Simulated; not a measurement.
# How does a perpendicular field change the gap of a stack? 1T-CdF2 5 layers, AA; honeycomb SiC 3 layers, AA'; and others

A field along the normal shifts the electron levels of the layers of a stack against each other, which can narrow the gap. How much does it do so in these stacks?

Set-up. Plane waves with PAW datasets (the program's set soft_2), functional as listed. Cell and atoms are relaxed without field and then held; the field is the one outside the slab, along the direction from the lower to the upper layer, with a dipole correction. It raises electron energies on the upper side; 18 Å of vacuum. The vacuum step is the upper level less the lower, without field. Each gap is the smaller of those found on the symmetry path and on the k-mesh.

The runs side by side:

```tsv
stack	functional	outer atoms apart (Å)	vacuum step (eV)	gap, no field (eV)	largest field (V/Å)	gap there (eV)	mean slope (eV per V/Å)
1T-CdF2 5 layers, AA	PBE-D3(BJ)	19.0	0.00	3.23	0.3	1.44	−5.95
F-CC-F chair bilayer, AB	PBE-D3(BJ)	9.2	0.00	3.09	0.35	2.32	−2.19
WSi2P4 bilayer, AB	r2SCAN-D4	22.0	+0.02	0.91	0.25	0.53	−1.50
WSi2N4 bilayer, AB	PBE-D4	17.0	−0.15	2.23	0.25	1.97	−1.04
H-type WS2 bilayer, AA'	r2SCAN-D4	9.4	0.00	1.54	0.35	1.27	−0.76
honeycomb SiC 4 layers, AA'	PBE-D3(BJ)	7.2	0.00	1.13	0.3	1.12	−0.04
honeycomb SiC 3 layers, AA'	PBE-D3(BJ)	4.9	0.00	2.01	0.3	2.01	0.00
```

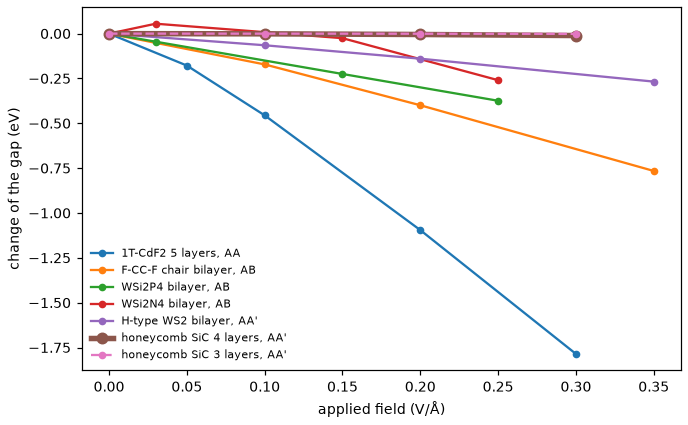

Change of the gap against field.

**Answer.** The mean slope runs from −5.95 (1T-CdF2 5 layers, AA) to 0.00 eV per V/Å (honeycomb SiC 3 layers, AA'). The gap changes by under 0.02 eV in 2 of 7. Unscreened, electron energies at the outer atoms would part by the field times their distance, 19.0 eV per V/Å for 1T-CdF2 5 layers, AA; its mean slope is 31 % of that, as the stack screens the field and band edges need not sit on the outer layers.

What the numbers leave out: The change need not be linear, and the largest fields differ between rows. Functionals are mixed. Spin-orbit coupling is left out; slopes are formed before rounding. Magnetic stacks, RPBE runs, gaps under 0.3 eV, affinities under 2.5 eV (where a strong field can spill charge into the vacuum) and elements from Hg on are not in this series. A stack with a vacuum step answers the two signs of the field differently. The table is a selection: not every member that was run is listed.

Wall times in the study that this comes from, which may hold more runs than are used here:

| run | level | formula | atoms | k-mesh | cutoff | hardware | runs | wall time |
| --- | --- | --- | --- | --- | --- | --- | --- | --- |
| cell relaxation | PBE-D3(BJ) | CdF2 | 15 | 12×12×1 | 420 eV | 4 threads of Arm Neoverse V1, shared host | 1 | 14 min |
| SCF, bands and DOS | PBE-D3(BJ) | CdF2 | 15 | 18×18×1 | 420 eV | 4 threads of Arm Neoverse V1, shared host | 2 | 2.4 to 2.6 min each |
| SCF and bands | PBE-D3(BJ) | CdF2 | 15 | 18×18×1 | 420 eV | 4 threads of Arm Neoverse V1, shared host | 4 | 2.1 min each |
| relaxation of atoms | PBE-D3(BJ) | CdF2 | 15 | 12×12×1 | 420 eV | 4 threads of Arm Neoverse V1, shared host | 2 | 86 s each |
| cell relaxation | PBE-D3(BJ) | CF | 8 | 18×18×1 | 420 eV | 4 threads of Arm Neoverse N1, shared host | 1 | 3.5 min |
| SCF, bands and DOS | PBE-D3(BJ) | CF | 8 | 24×24×1 | 420 eV | 4 threads of Arm Neoverse N1, shared host | 2 | 77 to 91 s each |
| SCF and bands | PBE-D3(BJ) | CF | 8 | 24×24×1 | 420 eV | 4 threads of Arm Neoverse N1, shared host | 4 | 44 to 46 s each |
| SCF | LDA | CF | 8 | 12×12×1 | 420 eV | 4 threads of Arm Neoverse N1, overloaded host | 2 | 13 to 14 s each |
| SCF | PBE | CF | 8 | 12×12×1 | 420 eV | 4 threads of Arm Neoverse N1, overloaded host | 2 | 13 s each |
| SCF | r2SCAN | CF | 8 | 12×12×1 | 500 eV | 4 threads of Arm Neoverse N1, overloaded host | 1 | 36 s |
| SCF | r2SCAN | CF | 8 | 12×12×1 | 500 eV | 4 threads of Arm Neoverse N1, shared host | 1 | 34 s |
| SCF | HSE06 | CF | 8 | 12×12×1 | 420 eV | 4 threads of Arm Neoverse N1, overloaded host | 2 | 3.9 to 4 min each |
| cell relaxation | r2SCAN-D4 | Si2P4W | 14 | 12×12×1 | 500 eV | 4 threads of Arm Neoverse V2, shared host | 1 | 11 min |
| SCF, bands and DOS | r2SCAN-D4 | Si2P4W | 14 | 18×18×1 | 500 eV | 4 threads of Arm Neoverse V2, shared host | 2 | 2.2 to 2.7 min each |
| SCF and bands | r2SCAN-D4 | Si2P4W | 14 | 18×18×1 | 500 eV | 4 threads of Arm Neoverse V2, shared host | 4 | 99 s to 2.1 min each |
| relaxation of atoms | r2SCAN-D4 | Si2P4W | 14 | 12×12×1 | 500 eV | 4 threads of Arm Neoverse V2, shared host | 2 | 1.9 to 2 min each |
| cell relaxation | PBE-D4 | Si2WN4 | 14 | 12×12×1 | 420 eV | 4 threads of Intel Xeon 6975P-C (Granite Rapids), shared host | 1 | 89 s |
| SCF, bands and DOS | PBE-D4 | Si2WN4 | 14 | 18×18×1 | 420 eV | 4 threads of Intel Xeon 6975P-C (Granite Rapids), shared host | 2 | 41 to 42 s each |
| SCF and bands | PBE-D4 | Si2WN4 | 14 | 18×18×1 | 420 eV | 4 threads of Intel Xeon 6975P-C (Granite Rapids), shared host | 4 | 16 to 18 s each |
| SCF and bands | PBE, spin-orbit | Si2WN4 | 14 | 12×12×1 | 420 eV | 4 threads of Intel Xeon 6975P-C (Granite Rapids), shared host | 2 | 75 to 92 s each |
| cell relaxation | r2SCAN-D4 | WS2 | 6 | 12×12×1 | 500 eV | 4 threads of Arm Neoverse V1, shared host | 1 | 87 s |
| SCF, bands and DOS | r2SCAN-D4 | WS2 | 6 | 18×18×1 | 500 eV | 4 threads of Arm Neoverse V1, shared host | 2 | 44 to 49 s each |
| SCF and bands | r2SCAN-D4 | WS2 | 6 | 18×18×1 | 500 eV | 4 threads of Arm Neoverse V1, shared host | 4 | 31 to 32 s each |
| relaxation of atoms | r2SCAN-D4 | WS2 | 6 | 12×12×1 | 500 eV | 4 threads of Arm Neoverse V1, shared host | 2 | 32 s each |
| SCF | LDA | WS2 | 6 | 6×6×1 | 420 eV | 4 threads of Arm Neoverse V1, shared host | 2 | 2.3 s each |
| SCF | PBE | WS2 | 6 | 6×6×1 | 420 eV | 4 threads of Arm Neoverse V1, shared host | 2 | 2.2 to 2.3 s each |
| SCF | r2SCAN | WS2 | 6 | 6×6×1 | 500 eV | 4 threads of Arm Neoverse V1, shared host | 2 | 5.8 to 6 s each |
| SCF | HSE06 | WS2 | 6 | 6×6×1 | 420 eV | 4 threads of Arm Neoverse V1, shared host | 2 | 31 s each |
| cell relaxation | PBE-D3(BJ) | SiC | 6 to 8 | 12×12×1 | 420 eV | 2 threads of Arm Neoverse N1, shared host | 2 | 2.9 to 4.9 min each |
| SCF, bands and DOS | PBE-D3(BJ) | SiC | 6 to 8 | 18×18×1 | 420 eV | 2 threads of Arm Neoverse N1, shared host | 2 | 24 to 37 s each |
| SCF and bands | PBE-D3(BJ) | SiC | 6 to 8 | 18×18×1 | 420 eV | 2 threads of Arm Neoverse N1, shared host | 8 | 28 to 43 s each |

[Logs are printed without paths, hosts, clocks, repeated set-up lines and the standing remarks that a program may print on its own settings, such as how far it seeks lower states.]
